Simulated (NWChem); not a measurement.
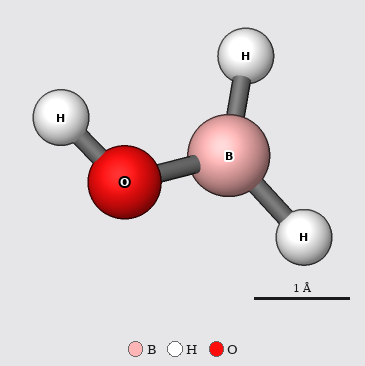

The structure as given in the input (ball-and-stick view, seen at a tilt).

## Energy and gradient calculation of BH3O

The run: energy and gradient calculation of BH3O (BH2(OH)), SMILES [H]B([H])O. Method and program: HF/3-21G, RHF (NWChem 7.3.0).

The geometry comes from this level: GFN2-xTB.

## The input
```python
from ase.io import read
from ase.calculators.nwchem import NWChem

mol = read('run.xyz')

calc = NWChem(
    label='run',
    theory='scf',
    memory='2200 mb',
    basis='3-21G',
    basispar='spherical bse',
    scf={'nopen': '0', 'rhf': None, 'thresh': '1e-08', 'maxiter': '80', 'print': 'low'},
)
mol.calc = calc

forces = mol.get_forces()
print("Total energy (eV):", round(mol.get_potential_energy(), 6))
print("forces (eV/A):")
for s, f in zip(mol.symbols, forces):
    print(f"{s:2s} {f[0]:10.5f} {f[1]:10.5f} {f[2]:10.5f}")
```

## File run.xyz
```
5

B      0.270970     0.302480    -0.108500
H      1.403550     0.390040    -0.395610
H     -0.432910     1.251360    -0.080700
O     -0.159420    -0.918700     0.174490
H     -1.082200    -1.025180     0.410320
```

## File run.nwi
```
title "run"

permanent_dir run

scratch_dir run

start run

geometry units angstrom nocenter noautosym noautoz
  B  2.7096999999999999e-01 3.0248000000000003e-01 -1.0850000000000000e-01
  H  1.4035500000000001e+00 3.9004000000000000e-01 -3.9561000000000002e-01
  H  -4.3291000000000002e-01 1.2513600000000000e+00 -8.0699999999999994e-02
  O  -1.5942000000000001e-01 -9.1869999999999996e-01 1.7449000000000001e-01
  H  -1.0822000000000001e+00 -1.0251800000000000e+00 4.1032000000000002e-01
end

memory 2200 mb

basis spherical bse noprint
   * library 3-21G
end

scf
  nopen 0
  rhf
  thresh 1e-08
  maxiter 80
  print low
end

task scf gradient
```

Run as:
```bash
export ASE_NWCHEM_COMMAND="nwchem PREFIX.nwi > PREFIX.nwo"
python run.py
```

## Log
```
Total energy (eV): -2741.804041
forces (eV/A):
B     1.06665    1.93074   -0.55906
H     0.36607    0.13344   -0.09955
H    -0.24287    0.20790    0.03363
O    -0.89891   -1.94370    0.50388
H    -0.29095   -0.32833    0.12110
```

## Results in brief

- outcome: converged
- total energy: −100.759441 hartree
- basis functions: 24
- largest force: 2.276 eV/Å
- hardware: 1 thread of Intel Xeon (Sapphire Rapids), 16 GiB of memory available, shared host
- wall time: 1.3 s
- peak memory: 0.1 GiB
